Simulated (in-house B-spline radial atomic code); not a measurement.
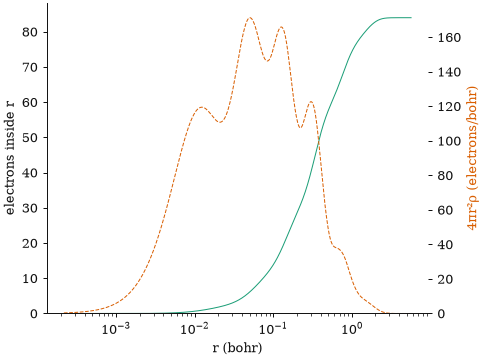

System: the U⁸⁺ ion, configuration [Xe] 4f14 5d10 6s2 6p4 (high spin). Method: non-relativistic BP86, spin-polarised, spherical fractional occupations, point nucleus, basis-set limit; computed with an in-house B-spline radial code.

```
Z = 92
electrons = 84.0
configuration = [Xe] 4f14 5d10 6s2 6p4
hamiltonian = nr
method = b88,p86
spin_polarised = True
```

The plot shows the number of electrons inside radius r (solid) and the radial density 4πr²ρ (dashed).

Q: Describe it and give its main numbers.

Answer: The count levels off at 84 electrons. Half of them lie within 0.317 bohr, 90 % within 1.07 bohr and 99 % within 2.10 bohr. The radial density has minima at 0.021, 0.084 and 0.22 bohr, where the count stands at 1.9, 11.4 and 30.8; these part the shells that the density resolves.

The calculation behind this took 0.42 s of wall time on one thread (processor not recorded).
